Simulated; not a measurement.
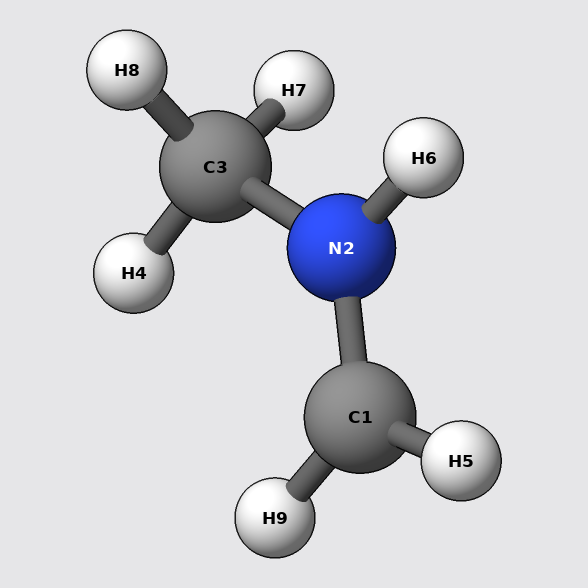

The questions are on Mulliken charges. The species has charge +1 and is a spin singlet. Computed geometry: PBE-D4/def2-SVP optimisation. No frequency run is at hand to confirm it as a minimum. Properties computed with RKS PBE-D4/def2-SVP.

> Which atom carries the highest charge (most positive or least negative)?

H6 (0.22 e).

> And the lowest?

N2 (−0.05 e).

Give the Mulliken charges atom by atom.

```json
{"atom": "C1", "value (e)": "0.11"}
{"atom": "N2", "value (e)": "−0.05"}
{"atom": "C3", "value (e)": "0.01"}
{"atom": "H4", "value (e)": "0.11"}
{"atom": "H5", "value (e)": "0.16"}
{"atom": "H6", "value (e)": "0.22"}
{"atom": "H7", "value (e)": "0.14"}
{"atom": "H8", "value (e)": "0.14"}
{"atom": "H9", "value (e)": "0.16"}
```

Mulliken values depend strongly on the basis set and can even reverse the polarity of a bond.

The run behind this (9 atoms in its input) took 26 s of wall time on 2 threads of Arm Neoverse V1. Launch command: `dft run in.yaml --threads 2 --pin off --events-out ev --progress --plain --max-ram 4352MiB`. The host was shared, so the time is rough. The program was a development build.
